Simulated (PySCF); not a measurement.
**[C5H3]+ (SMILES C#C[c+]1cc1) at HF/6-31G(d,p) (spherical functions)**

What is the vertical ionisation energy of [C5H3]+ at HF/6-31G** (spherical functions)? Input form: a Python script.

Program for the calculation: PySCF 2.14.0.

### 1 The structure to begin with

The species is [C5H3]+ (8 atoms), meant as a singlet with charge +1. As SMILES, `C#C[c+]1cc1`. The shape is that of a GFN2-xTB optimisation.

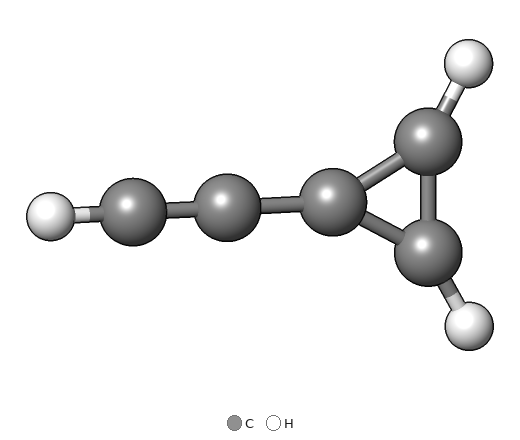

Viewed from a chosen angle; carbon grey, hydrogen white.

### 2 A single-point energy at HF/6-31G(d,p) (spherical functions)

File input.py:

```python
# C#C[c+]1cc1
from pyscf import gto, scf

system = gto.M(
    atom=[
    ('C', (-0.862560, 1.875480, 1.159810)),
    ('C', (-0.425870, 0.914430, 0.566020)),
    ('C', (0.071760, -0.159740, -0.099560)),
    ('C', (1.146870, -0.968630, -0.486750)),
    ('C', (-0.105080, -1.287640, -0.909580)),
    ('H', (-1.252070, 2.710290, 1.679100)),
    ('H', (2.198040, -1.162780, -0.452860)),
    ('H', (-0.771090, -1.921400, -1.456180)),
],
    max_memory=1860,
    basis='6-31g**',
    verbose=4,
    charge=1,
)

mf = scf.RHF(system)
mf.conv_tol = 1e-10
mf.kernel()
if not mf.converged:
    mf = mf.newton().run(mf.mo_coeff, mf.mo_occ)

energy = mf.e_tot
print(f'total energy: {energy:.8f} hartree')
```

Launch:

```
$ OMP_NUM_THREADS=1 python input.py
```

Output:

```text
PySCF version 2.14.0

[INPUT] num. atoms = 8
[INPUT] num. electrons = 32
[INPUT] charge = 1
[INPUT] spin (= nelec alpha-beta = 2S) = 0
[INPUT] symmetry False subgroup None
[INPUT] Mole.unit = angstrom
[INPUT] Symbol           X                Y                Z      unit          X                Y                Z       unit  Magmom
[INPUT]  1 C     -0.862560000000   1.875480000000   1.159810000000 AA   -1.630002166005   3.544143552099   2.191723256532 Bohr   0.0
[INPUT]  2 C     -0.425870000000   0.914430000000   0.566020000000 AA   -0.804777664669   1.728022260086   1.069622781026 Bohr   0.0
[INPUT]  3 C      0.071760000000  -0.159740000000  -0.099560000000 AA    0.135606746699  -0.301864851138  -0.188141132962 Bohr   0.0
[INPUT]  4 C      1.146870000000  -0.968630000000  -0.486750000000 AA    2.167270200480  -1.830445416037  -0.919824191132 Bohr   0.0
[INPUT]  5 C     -0.105080000000  -1.287640000000  -0.909580000000 AA   -0.198572421169  -2.433286947035  -1.718857088382 Bohr   0.0
[INPUT]  6 H     -1.252070000000   2.710290000000   1.679100000000 AA   -2.366069388784   5.121705818147   3.173039135757 Bohr   0.0
[INPUT]  7 H      2.198040000000  -1.162780000000  -0.452860000000 AA    4.153693610839  -2.197335743122  -0.855781372771 Bohr   0.0
[INPUT]  8 H     -0.771090000000  -1.921400000000  -1.456180000000 AA   -1.457148917391  -3.630919775739  -2.751781388069 Bohr   0.0

nuclear repulsion = 123.986996286751
number of shells = 39
number of NR pGTOs = 156
number of NR cGTOs = 85
basis = 6-31g**
ecp = {}

******** <class 'pyscf.scf.hf.RHF'> ********
method = RHF
initial guess = minao
damping factor = 0
level_shift factor = 0
DIIS = <class 'pyscf.scf.diis.CDIIS'>
diis_start_cycle = 1
diis_space = 8
diis_damp = 0
SCF conv_tol = 1e-10
SCF conv_tol_grad = None
SCF max_cycles = 50
direct_scf = True
direct_scf_tol = 1e-13
Set gradient conv threshold to 1e-05
Initial guess from minao.
init E= -192.409937714974
  HOMO = -0.258775907231372  LUMO = -0.0210651115700715  gap/eV = 6.46844
cycle= 1 E= -190.580536026188  delta_E= 1.83  |g|= 0.535  |ddm|= 3.25
  HOMO = -0.610296194143728  LUMO = -0.209228413393244  gap/eV = 10.91361
cycle= 2 E= -190.67177795205  delta_E= -0.0912  |g|= 0.233  |ddm|= 1.18
  HOMO = -0.604812306809392  LUMO = -0.144456541285821  gap/eV = 12.52692
cycle= 3 E= -190.685521878076  delta_E= -0.0137  |g|= 0.0915  |ddm|= 0.376
  HOMO = -0.595399658379787  LUMO = -0.139796174157074  gap/eV = 12.39760
cycle= 4 E= -190.687918914679  delta_E= -0.0024  |g|= 0.0324  |ddm|= 0.152
  HOMO = -0.59617935507324  LUMO = -0.139698387419951  gap/eV = 12.42148
cycle= 5 E= -190.688218659893  delta_E= -0.0003  |g|= 0.00612  |ddm|= 0.0613
  HOMO = -0.598257167640885  LUMO = -0.140395235141967  gap/eV = 12.45906
cycle= 6 E= -190.688243508474  delta_E= -2.48e-05  |g|= 0.00274  |ddm|= 0.0167
  HOMO = -0.597812995821492  LUMO = -0.13988019016574  gap/eV = 12.46099
cycle= 7 E= -190.688253764342  delta_E= -1.03e-05  |g|= 0.00159  |ddm|= 0.00613
  HOMO = -0.598084250992771  LUMO = -0.139785908822012  gap/eV = 12.47093
cycle= 8 E= -190.688258948621  delta_E= -5.18e-06  |g|= 0.000657  |ddm|= 0.00614
  HOMO = -0.59817765500714  LUMO = -0.139746459633004  gap/eV = 12.47455
cycle= 9 E= -190.688259844318  delta_E= -8.96e-07  |g|= 0.00024  |ddm|= 0.00277
  HOMO = -0.598207471300825  LUMO = -0.139751494562171  gap/eV = 12.47522
cycle= 10 E= -190.688259953063  delta_E= -1.09e-07  |g|= 6.46e-05  |ddm|= 0.00121
  HOMO = -0.598222473310754  LUMO = -0.139756247125323  gap/eV = 12.47550
cycle= 11 E= -190.688259957718  delta_E= -4.65e-09  |g|= 1.25e-05  |ddm|= 0.000273
  HOMO = -0.598224568455544  LUMO = -0.13975649984389  gap/eV = 12.47555
cycle= 12 E= -190.688259957811  delta_E= -9.31e-11  |g|= 1.92e-06  |ddm|= 4.8e-05
  HOMO = -0.598224702609367  LUMO = -0.139756851332808  gap/eV = 12.47555
Extra cycle  E= -190.688259957812  delta_E= -1.82e-12  |g|= 1.1e-06  |ddm|= 6.11e-06
converged SCF energy = -190.688259957812
total energy: -190.68825996 hartree
```

It took 1.6 s on 1 thread of Arm Neoverse V1, shared host; peak memory 0.15 GiB.

### 3 Doublet [C5H3]2+ at the same level

input.py, as its differences from that of step 2:

```diff
@@ -1,5 +1,4 @@
-# C#C[c+]1cc1
 from pyscf import gto, scf
 
-system = gto.M(
+mol = gto.M(
     atom=[
@@ -14,9 +13,10 @@
 ],
+    charge=2,
+    basis='6-31g**',
     max_memory=1860,
-    basis='6-31g**',
+    spin=1,
     verbose=4,
-    charge=1,
 )
 
-mf = scf.RHF(system)
+mf = scf.UHF(mol)
 mf.conv_tol = 1e-10
@@ -26,3 +26,3 @@
 
-energy = mf.e_tot
-print(f'total energy: {energy:.8f} hartree')
+e_final = mf.e_tot
+print('E(%s) = %.9f' % ('HF', e_final))
```

Launch:

```
$ OMP_NUM_THREADS=1 python input.py
```

Output:

```text
PySCF version 2.14.0

[INPUT] num. atoms = 8
[INPUT] num. electrons = 31
[INPUT] charge = 2
[INPUT] spin (= nelec alpha-beta = 2S) = 1
[INPUT] symmetry False subgroup None
[INPUT] Mole.unit = angstrom
[INPUT] Symbol           X                Y                Z      unit          X                Y                Z       unit  Magmom
[INPUT]  1 C     -0.862560000000   1.875480000000   1.159810000000 AA   -1.630002166005   3.544143552099   2.191723256532 Bohr   0.0
[INPUT]  2 C     -0.425870000000   0.914430000000   0.566020000000 AA   -0.804777664669   1.728022260086   1.069622781026 Bohr   0.0
[INPUT]  3 C      0.071760000000  -0.159740000000  -0.099560000000 AA    0.135606746699  -0.301864851138  -0.188141132962 Bohr   0.0
[INPUT]  4 C      1.146870000000  -0.968630000000  -0.486750000000 AA    2.167270200480  -1.830445416037  -0.919824191132 Bohr   0.0
[INPUT]  5 C     -0.105080000000  -1.287640000000  -0.909580000000 AA   -0.198572421169  -2.433286947035  -1.718857088382 Bohr   0.0
[INPUT]  6 H     -1.252070000000   2.710290000000   1.679100000000 AA   -2.366069388784   5.121705818147   3.173039135757 Bohr   0.0
[INPUT]  7 H      2.198040000000  -1.162780000000  -0.452860000000 AA    4.153693610839  -2.197335743122  -0.855781372771 Bohr   0.0
[INPUT]  8 H     -0.771090000000  -1.921400000000  -1.456180000000 AA   -1.457148917391  -3.630919775739  -2.751781388069 Bohr   0.0

nuclear repulsion = 123.986996286751
number of shells = 39
number of NR pGTOs = 156
number of NR cGTOs = 85
basis = 6-31g**
ecp = {}

******** <class 'pyscf.scf.uhf.UHF'> ********
method = UHF
initial guess = minao
damping factor = 0
level_shift factor = 0
DIIS = <class 'pyscf.scf.diis.CDIIS'>
diis_start_cycle = 1
diis_space = 8
diis_damp = 0
SCF conv_tol = 1e-10
SCF conv_tol_grad = None
SCF max_cycles = 50
direct_scf = True
direct_scf_tol = 1e-13
number electrons alpha = 16  beta = 15
Set gradient conv threshold to 1e-05
init E= -192.409937714974
[... the frontier-level lines of each cycle are left out ...]

cycle= 1 E= -189.938324990742  delta_E= 2.47  |g|= 0.493  |ddm|= 2.28
cycle= 2 E= -190.111516043938  delta_E= -0.173  |g|= 0.202  |ddm|= 0.876
cycle= 3 E= -190.137165787556  delta_E= -0.0256  |g|= 0.0692  |ddm|= 0.372
cycle= 4 E= -190.143738223544  delta_E= -0.00657  |g|= 0.0336  |ddm|= 0.149
cycle= 5 E= -190.146032697178  delta_E= -0.00229  |g|= 0.0177  |ddm|= 0.0772
cycle= 6 E= -190.146841880514  delta_E= -0.000809  |g|= 0.00811  |ddm|= 0.0557
cycle= 7 E= -190.147027925256  delta_E= -0.000186  |g|= 0.00354  |ddm|= 0.0308
cycle= 8 E= -190.147062551967  delta_E= -3.46e-05  |g|= 0.00184  |ddm|= 0.0145
cycle= 9 E= -190.147073511902  delta_E= -1.1e-05  |g|= 0.00125  |ddm|= 0.00653
cycle= 10 E= -190.147079264871  delta_E= -5.75e-06  |g|= 0.00105  |ddm|= 0.00332
cycle= 11 E= -190.147085704305  delta_E= -6.44e-06  |g|= 0.000907  |ddm|= 0.00401
cycle= 12 E= -190.147095733473  delta_E= -1e-05  |g|= 0.000703  |ddm|= 0.00739
cycle= 13 E= -190.147106303208  delta_E= -1.06e-05  |g|= 0.000367  |ddm|= 0.0125
cycle= 14 E= -190.147108632356  delta_E= -2.33e-06  |g|= 0.000186  |ddm|= 0.00701
cycle= 15 E= -190.147108839853  delta_E= -2.07e-07  |g|= 0.00012  |ddm|= 0.0016
cycle= 16 E= -190.147108899254  delta_E= -5.94e-08  |g|= 6.37e-05  |ddm|= 0.000714
cycle= 17 E= -190.147108920055  delta_E= -2.08e-08  |g|= 2.4e-05  |ddm|= 0.000448
cycle= 18 E= -190.147108921862  delta_E= -1.81e-09  |g|= 1e-05  |ddm|= 0.000119
cycle= 19 E= -190.147108922127  delta_E= -2.64e-10  |g|= 5.49e-06  |ddm|= 3.77e-05
cycle= 20 E= -190.147108922189  delta_E= -6.21e-11  |g|= 2.69e-06  |ddm|= 1.89e-05
Extra cycle  E= -190.147108922203  delta_E= -1.42e-11  |g|= 1.89e-06  |ddm|= 4.56e-06
converged SCF energy = -190.147108922203  <S^2> = 0.76317465  2S+1 = 2.0131315
E(HF) = -190.147108922
```

Wall time 2.7 s (1 thread of Arm Neoverse V1, shared host); peak memory 0.15 GiB.

### 4 Results

At HF/6-31G** (spherical functions):

| quantity | value |
| --- | --- |
| singlet [C5H3]+: total energy | -190.68826 Eh |
| singlet [C5H3]+: HOMO energy | -16.28 eV |
| singlet [C5H3]+: LUMO energy | -3.80 eV |
| singlet [C5H3]+: HOMO–LUMO gap | 12.48 eV |
| doublet [C5H3]2+: total energy | -190.14711 Eh |
| doublet [C5H3]2+: HOMO energy (highest over α and β) | -24.08 eV |
| doublet [C5H3]2+: LUMO energy (lowest over α and β) | -13.28 eV |
| doublet [C5H3]2+: ⟨S²⟩ | 0.763 |
| vertical ionisation energy (to the doublet dication) | 14.725 eV |

**Reading.** The vertical ionisation energy comes to 14.73 eV (1421 kJ/mol). −ε(HOMO) before ionisation, 16.28 eV, is 1.55 eV above this ionisation energy. Mulliken charges (singlet [C5H3]+) run from -0.28 on C1 to +0.37 on H6.
